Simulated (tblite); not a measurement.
# Geometry relaxation, with input and output: C₅H₁₃OPSi

- system: C₅H₁₃OPSi
- method: GFN2-xTB geometry optimisation, gas phase (tblite 0.8.0)

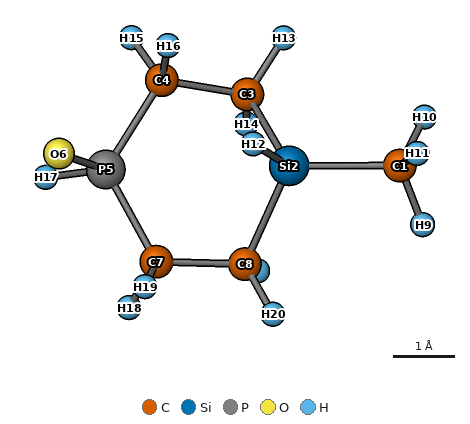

**Figure 1.** The structure as given in the input (ball-and-stick view, seen at a tilt; atoms are numbered from 1 in the order of the input). Bond lengths as drawn: C–C 1.48 to 1.51 Å, C–H 1.10 to 1.13 Å, C–P 1.75 to 1.78 Å, C–Si 1.83 to 1.89 Å, H–P 1.42 Å, H–Si 1.47 Å and O–P 1.53 Å.

### Input
```
{"job": {"kind": "relax", "xc": "GFN2-xTB", "basis": "xTB"}, "charge": 0, "multiplicity": 1}
C     -2.835700    -0.163700     0.003000
Si    -1.025700    -0.030400    -0.263400
C     -0.219200     1.341800     0.750700
C      1.060000     1.619200    -0.006500
P      2.041700     0.179800    -0.359600
O      2.542100     0.342600    -1.798100
C      1.326900    -1.413600    -0.221900
C     -0.064500    -1.528600     0.283500
H     -3.053200    -1.118700     0.513700
H     -3.190100     0.679300     0.631000
H     -3.327100    -0.109700    -1.007900
H     -0.707500     0.220800    -1.672300
H     -0.884000     2.233500     0.813100
H      0.026600     0.975400     1.771400
H      1.619100     2.435600     0.527200
H      0.740900     2.070400    -0.958100
H      3.211800     0.237800     0.440300
H      1.967100    -2.052700     0.448300
H      1.365600    -1.927800    -1.206200
H     -0.543300    -2.448900    -0.091800
H     -0.060500    -1.525400     1.403000
```

The first line tells a small driver script what to run in tblite; the rest is the geometry in Å.

Run as:
```bash
OMP_NUM_THREADS=1 python <driver script> task.json out
```

### Log
```
step      E/eV     max force
  0    -698.10511    5.857
  1    -698.54769    4.121
  2    -698.67771    1.111
  3    -698.72245    0.793
  4    -698.79966    0.496
  5    -698.81737    0.395
  6    -698.84156    0.235
  7    -698.84876    0.181
  8    -698.85656    0.201
  9    -698.86511    0.223
 10    -698.87463    0.207
 11    -698.88059    0.127
 12    -698.88416    0.123
 13    -698.88720    0.123
 14    -698.89055    0.123
 15    -698.89370    0.115
 16    -698.89613    0.114
 17    -698.89815    0.109
 18    -698.90030    0.121
 19    -698.90248    0.116
 20    -698.90418    0.092
 21    -698.90541    0.087
 22    -698.90667    0.082
 23    -698.90851    0.132
 24    -698.91113    0.156
 25    -698.91434    0.162
 26    -698.91799    0.151
 27    -698.92251    0.157
 28    -698.92853    0.244
 29    -698.93616    0.300
 30    -698.94414    0.244
 31    -698.95139    0.216
 32    -698.95947    0.259
 33    -698.97130    0.354
 34    -698.98601    0.446
 35    -698.99252    0.599
 36    -699.00618    0.498
 37    -699.01530    0.233
 38    -699.02124    0.219
 39    -699.03403    0.280
 40    -699.04450    0.385
 41    -699.06053    0.400
 42    -699.07434    0.262
 43    -699.08608    0.427
 44    -699.08592    0.642
 45    -699.09963    0.251
 46    -699.10493    0.300
 47    -699.11162    0.247
 48    -699.11625    0.214
 49    -699.12327    0.189
 50    -699.13019    0.162
 51    -699.13571    0.161
 52    -699.13966    0.398
 53    -699.14424    0.182
 54    -699.14974    0.225
 55    -699.15420    0.217
 56    -699.15767    0.173
 57    -699.16174    0.136
 58    -699.16519    0.125
 59    -699.16878    0.149
 60    -699.17190    0.150
 61    -699.17498    0.115
 62    -699.17852    0.122
 63    -699.18295    0.151
 64    -699.18818    0.177
 65    -699.19338    0.235
 66    -699.19747    0.133
 67    -699.20046    0.187
 68    -699.20349    0.102
 69    -699.20664    0.167
 70    -699.20907    0.166
 71    -699.21160    0.124
 72    -699.21359    0.084
 73    -699.21497    0.067
 74    -699.21569    0.053
 75    -699.21612    0.050
 76    -699.21662    0.059
 77    -699.21722    0.057
 78    -699.21785    0.063
 79    -699.21838    0.060
 80    -699.21884    0.044
 81    -699.21932    0.044
 82    -699.21983    0.056
 83    -699.22030    0.074
 84    -699.22076    0.077
 85    -699.22126    0.057
 86    -699.22178    0.044
 87    -699.22224    0.046
 88    -699.22269    0.054
 89    -699.22319    0.065
 90    -699.22379    0.060
 91    -699.22436    0.055
 92    -699.22471    0.038
 93    -699.22491    0.040
 94    -699.22511    0.034
 95    -699.22542    0.038
 96    -699.22579    0.047
 97    -699.22609    0.032
 98    -699.22626    0.024
 99    -699.22638    0.025
100    -699.22650    0.026
101    -699.22669    0.030
102    -699.22697    0.038
103    -699.22733    0.048
104    -699.22770    0.046
105    -699.22800    0.035
106    -699.22823    0.029
107    -699.22843    0.028
108    -699.22864    0.030
109    -699.22880    0.024
110    -699.22891    0.028
111    -699.22902    0.028
112    -699.22918    0.026
113    -699.22934    0.024
114    -699.22947    0.026
115    -699.22957    0.025
116    -699.22968    0.021
117    -699.22983    0.028
118    -699.23004    0.034
119    -699.23025    0.033
120    -699.23046    0.033
121    -699.23066    0.033
122    -699.23092    0.046
123    -699.23119    0.046
124    -699.23152    0.030
125    -699.23174    0.034
126    -699.23207    0.042
127    -699.23258    0.055
128    -699.23345    0.070
129    -699.23454    0.066
130    -699.23521    0.164
131    -699.23512    0.136
132    -699.23688    0.065
133    -699.23749    0.078
134    -699.23891    0.115
135    -699.23975    0.067
136    -699.24073    0.119
137    -699.24167    0.057
138    -699.24244    0.055
139    -699.24420    0.140
140    -699.24557    0.097
141    -699.24676    0.080
142    -699.24793    0.139
143    -699.24867    0.079
144    -699.24955    0.058
145    -699.25144    0.098
146    -699.25197    0.121
147    -699.25279    0.049
148    -699.25336    0.074
149    -699.25367    0.046
150    -699.25384    0.026
151    -699.25403    0.021
152    -699.25408    0.022
153    -699.25415    0.018
154    -699.25421    0.021
155    -699.25428    0.021
156    -699.25434    0.022
157    -699.25442    0.022
158    -699.25448    0.017
159    -699.25455    0.017
160    -699.25463    0.019
161    -699.25471    0.026
162    -699.25480    0.031
163    -699.25488    0.027
164    -699.25498    0.023
165    -699.25505    0.020
166    -699.25510    0.013
167    -699.25510    0.024
168    -699.25512    0.007
```

### Trajectory as extended XYZ (Å, eV, eV/Å), 5 of the 169 frames kept, from step=0 to step=168
```
21
Properties=species:S:1:pos:R:3:forces:R:3 step=0 energy=-698.10511
C    -2.8357   -0.1637    0.0030   -1.6040   0.0640  -0.1060
Si   -1.0257   -0.0304   -0.2634    0.8740   0.5470  -0.5970
C    -0.2192    1.3418    0.7507   -0.5220  -0.0950   0.6830
C     1.0600    1.6192   -0.0065   -0.9500   2.2940   1.0020
P     2.0417    0.1798   -0.3596    3.4400   1.6250  -4.4530
O     2.5421    0.3426   -1.7981   -0.9090  -0.3870   2.6400
C     1.3269   -1.4136   -0.2219    0.3390  -3.0700   0.5630
C    -0.0645   -1.5286    0.2835   -1.1530  -0.5040   1.1080
H    -3.0532   -1.1187    0.5137   -0.3010   0.6810  -0.4640
H    -3.1901    0.6793    0.6310   -0.0390  -0.7380  -0.5290
H    -3.3271   -0.1097   -1.0079    0.1670  -0.2130   1.3760
H    -0.7075    0.2208   -1.6723   -0.0800  -0.0010  -0.2120
H    -0.8840    2.2335    0.8131    0.7040  -0.4270   0.1610
H     0.0266    0.9754    1.7714   -0.2940   0.4480  -0.4410
H     1.6191    2.4356    0.5272    0.1270  -0.8080  -0.3850
H     0.7409    2.0704   -0.9581    0.5150  -0.3000  -0.0720
H     3.2118    0.2378    0.4403   -0.7420  -0.1420   0.2670
H     1.9671   -2.0527    0.4483   -0.0110   0.5120  -0.4990
H     1.3656   -1.9278   -1.2062    0.2660   0.7120   0.2110
H    -0.5433   -2.4489   -0.0918    0.3070   0.1570   0.4720
H    -0.0605   -1.5254    1.4030   -0.1340  -0.3560  -0.7250
21
Properties=species:S:1:pos:R:3:forces:R:3 step=42 energy=-699.07434
C    -2.9086   -0.2590    0.2576   -0.1460   0.0270   0.1260
Si   -1.1377   -0.0561   -0.3789   -0.0140  -0.2190   0.1430
C    -0.2984    1.4323    0.4337   -0.0410   0.0570   0.0520
C     1.1327    1.5747   -0.0550   -0.0620   0.2040   0.0180
P     2.2562    0.1343   -0.1340   -0.1350   0.0690   0.0610
O     3.3758    0.3892   -1.0450    0.0550  -0.0640   0.0900
C     1.3107   -1.3733   -0.5277    0.0780  -0.0840  -0.0120
C    -0.0104   -1.4665    0.2187    0.1280  -0.1360  -0.0420
H    -3.0254   -1.1379    0.8795    0.0190  -0.1120  -0.0450
H    -3.1914    0.5870    0.8685   -0.0550   0.1580   0.0560
H    -3.6325   -0.3221   -0.5459    0.0780  -0.0480  -0.0470
H    -1.0920    0.0489   -1.8359   -0.0190   0.0130  -0.1940
H    -0.8204    2.3684    0.2334   -0.0200   0.0330  -0.0330
H    -0.3338    1.3001    1.5163    0.1440  -0.0010   0.0470
H     1.6666    2.3147    0.5469    0.1550   0.1070  -0.0120
H     1.1344    1.9455   -1.0839    0.0260   0.0120  -0.0740
H     2.6565   -0.0571    1.1979   -0.0840  -0.0320  -0.0710
H     1.9689   -2.2197   -0.3082    0.0820  -0.0170   0.0590
H     1.1793   -1.3646   -1.6146   -0.0740   0.0150   0.0160
H    -0.4210   -2.4676    0.0860   -0.1120   0.0300  -0.0730
H     0.1818   -1.3542    1.2901   -0.0010  -0.0120  -0.0640
21
Properties=species:S:1:pos:R:3:forces:R:3 step=84 energy=-699.22076
C    -2.8580   -0.2654    0.4471    0.0050  -0.0040   0.0060
Si   -1.1399   -0.0405   -0.3313    0.0200   0.0000   0.0160
C    -0.2421    1.4842    0.3704    0.0040   0.0130   0.0000
C     1.1445    1.6034   -0.2403   -0.0030   0.0020   0.0130
P     2.1997    0.1526    0.0919   -0.0180  -0.0160  -0.0730
O     3.5793    0.3027   -0.3800   -0.0040   0.0030   0.0330
C     1.3546   -1.3220   -0.5713   -0.0220  -0.0300  -0.0070
C    -0.0277   -1.5454    0.0214    0.0060  -0.0060   0.0050
H    -2.8968   -1.1240    1.1083    0.0090   0.0060   0.0190
H    -3.1637    0.6060    1.0150    0.0120   0.0070   0.0010
H    -3.5988   -0.4216   -0.3278   -0.0020  -0.0080  -0.0050
H    -1.2492    0.1425   -1.7924   -0.0070  -0.0200  -0.0040
H    -0.8030    2.3996    0.1745   -0.0100   0.0000  -0.0010
H    -0.1402    1.4070    1.4549   -0.0290  -0.0100  -0.0090
H     1.6883    2.4769    0.1356    0.0220  -0.0160   0.0070
H     1.1006    1.6986   -1.3311    0.0010   0.0030   0.0250
H     2.0891   -0.0247    1.4770   -0.0030   0.0300  -0.0050
H     2.0311   -2.1632   -0.3842   -0.0030  -0.0110   0.0090
H     1.3072   -1.1863   -1.6572    0.0160   0.0040   0.0110
H    -0.4547   -2.4671   -0.3803    0.0140   0.0410  -0.0180
H     0.0706   -1.6965    1.0993   -0.0060   0.0140  -0.0230
21
Properties=species:S:1:pos:R:3:forces:R:3 step=126 energy=-699.23207
C    -2.8023   -0.2638    0.5441   -0.0230  -0.0070   0.0000
Si   -1.1473   -0.0381   -0.3585    0.0290   0.0050   0.0160
C    -0.2601    1.5097    0.3051   -0.0040   0.0120  -0.0030
C     1.1592    1.6017   -0.2304   -0.0070  -0.0070   0.0250
P     2.1739    0.1340    0.1513    0.0230  -0.0060  -0.0200
O     3.5873    0.2774   -0.2110   -0.0310   0.0060   0.0130
C     1.3693   -1.3233   -0.5961   -0.0080   0.0160  -0.0170
C    -0.0407   -1.5649   -0.0849   -0.0090   0.0150  -0.0100
H    -2.7274   -0.9651    1.3692   -0.0010   0.0280   0.0000
H    -3.1698    0.6776    0.9385    0.0010  -0.0160  -0.0090
H    -3.5539   -0.6441   -0.1380    0.0100  -0.0160   0.0100
H    -1.3520    0.1570   -1.8069    0.0100  -0.0240  -0.0160
H    -0.8084    2.4111    0.0233    0.0030   0.0020   0.0100
H    -0.2322    1.4972    1.3967    0.0260  -0.0280  -0.0180
H     1.7005    2.4589    0.1847    0.0160   0.0020  -0.0110
H     1.1739    1.7104   -1.3204   -0.0040  -0.0130   0.0130
H     1.9581   -0.0464    1.5226   -0.0060  -0.0130   0.0080
H     2.0314   -2.1759   -0.4062    0.0010   0.0310   0.0170
H     1.3809   -1.1476   -1.6768   -0.0050   0.0050  -0.0200
H    -0.4581   -2.4407   -0.5853   -0.0110  -0.0010   0.0160
H     0.0088   -1.8082    0.9785   -0.0110   0.0110  -0.0030
21
Properties=species:S:1:pos:R:3:forces:R:3 step=168 energy=-699.25512
C    -2.8123   -0.2545    0.5193    0.0030   0.0020  -0.0030
Si   -1.1464   -0.0124   -0.3529    0.0050   0.0020  -0.0010
C    -0.2391    1.4955    0.3722   -0.0020  -0.0010   0.0020
C     1.1693    1.5996   -0.1883   -0.0030  -0.0020   0.0010
P     2.1786    0.1138    0.1274    0.0030   0.0000  -0.0010
O     3.5861    0.2600   -0.2544   -0.0030  -0.0040   0.0000
C     1.3460   -1.3143   -0.6435   -0.0010   0.0040   0.0010
C    -0.0543   -1.5513   -0.1037   -0.0040   0.0050  -0.0020
H    -2.6967   -0.4172    1.5862   -0.0010   0.0010  -0.0030
H    -3.4466    0.6140    0.3847    0.0030   0.0020   0.0010
H    -3.3380   -1.1097    0.1102    0.0010  -0.0020   0.0020
H    -1.3331    0.2049   -1.8011   -0.0010  -0.0030   0.0040
H    -0.7824    2.4185    0.1621    0.0010  -0.0030  -0.0020
H    -0.1802    1.4116    1.4592    0.0010  -0.0010   0.0010
H     1.7270    2.4399    0.2399   -0.0030   0.0000  -0.0020
H     1.1632    1.7388   -1.2745   -0.0020   0.0030   0.0000
H     1.9849   -0.1120    1.4958    0.0010  -0.0010   0.0050
H     2.0070   -2.1730   -0.4816   -0.0060  -0.0010   0.0010
H     1.3354   -1.1168   -1.7205    0.0010   0.0000  -0.0030
H    -0.4903   -2.4229   -0.5949    0.0030  -0.0030  -0.0020
H     0.0129   -1.7958    0.9582    0.0050   0.0010   0.0010
```

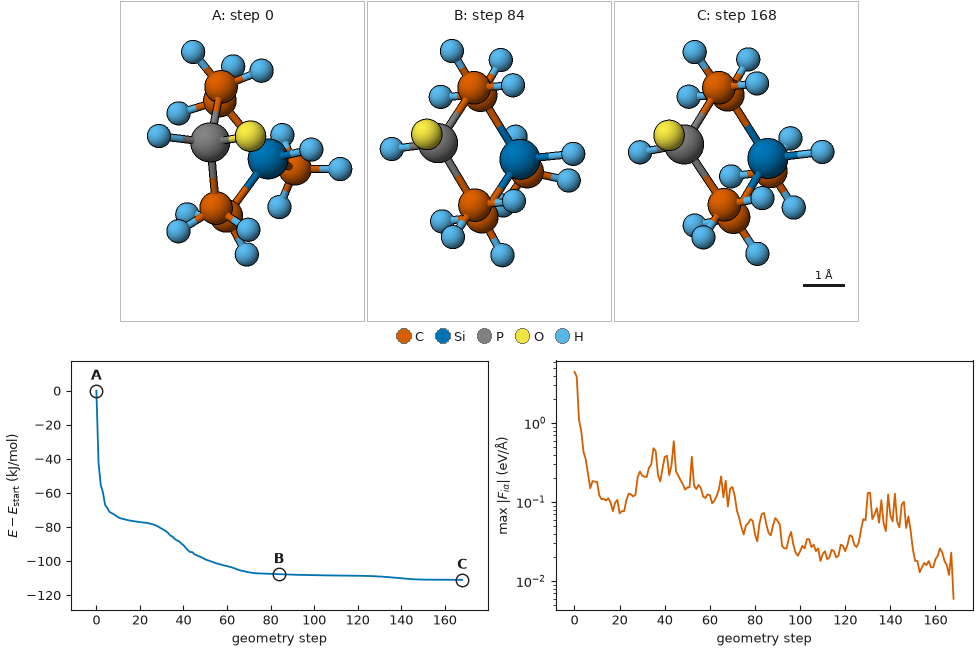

**Figure 2.** Frames of the relaxation (ball-and-stick view, seen at an oblique angle) above the curves, on which the letters mark them (steps are counted from 0).

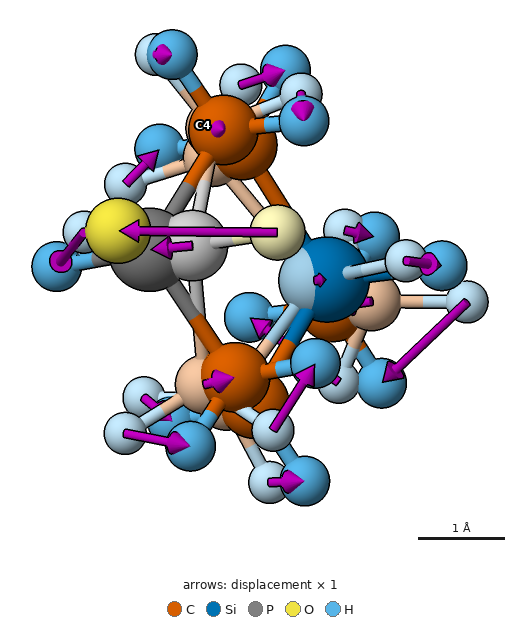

**Figure 3.** Start (faint) and end (solid) with the displacements as pink arrows, at true length (ball-and-stick view, seen at an oblique angle). The two geometries are laid on each other by the best rigid fit. The largest move after the best rigid fit is that of O6, 1.88 Å. By element the largest moves are O 1.88 Å, H 1.67 Å, P 0.52 Å, C 0.51 Å, Si 0.15 Å. Distances before and after: P5–C7 1.752 → 1.824 Å, P5–O6 1.532 → 1.466 Å, C1–Si2 1.834 → 1.896 Å, C4–P5 1.778 → 1.824 Å. Among the angles that change: C4–P5–C7 119.7° → 108.2°, O6–P5–H17 104.8° → 113.8°, P5–C4–H15 114.1° → 106.0°. Over 168 geometry steps the energy falls by 111.0 kJ/mol. The largest force component goes from 4.5 to 0.006 eV/Å. (Atoms are counted from 1 in the order of the input.)

### Key numbers

```csv
quantity,value
outcome,converged
total energy,−699.2551 eV
hardware,"1 CPU thread, shared host"
wall time,2.7 s
peak memory,0.18 GiB
```

Hardware used: one thread of Arm Neoverse N1. The machine was shared with other jobs.
